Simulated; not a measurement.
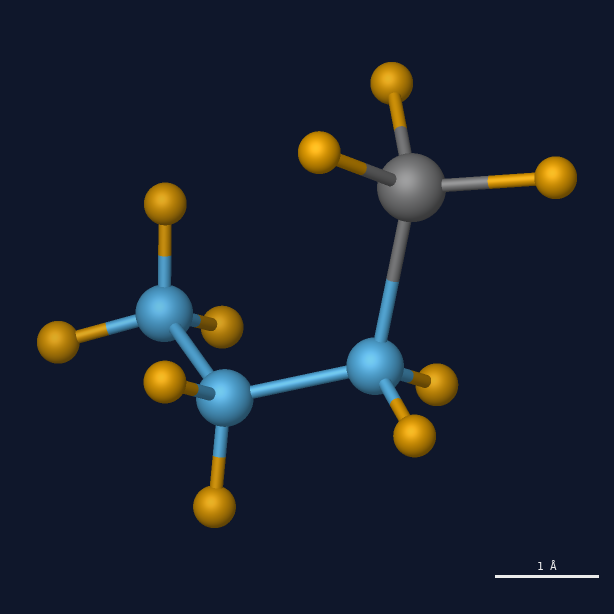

Every bond is drawn as one stick, whatever its order. Colours: silicon grey, carbon blue, hydrogen orange.

Computed geometry: PBE0-D4/def2-TZVP optimisation.

Identify the structure.

The molecule is C3H10Si. The point group is C1. Coordination: 1 Si tetrahedral; 3 C tetrahedral.

Timing: the PBE0-D4/def2-TZVP run behind this (14 atoms in its input) took 57 s on 4 threads (processor not recorded). The program was a development build.
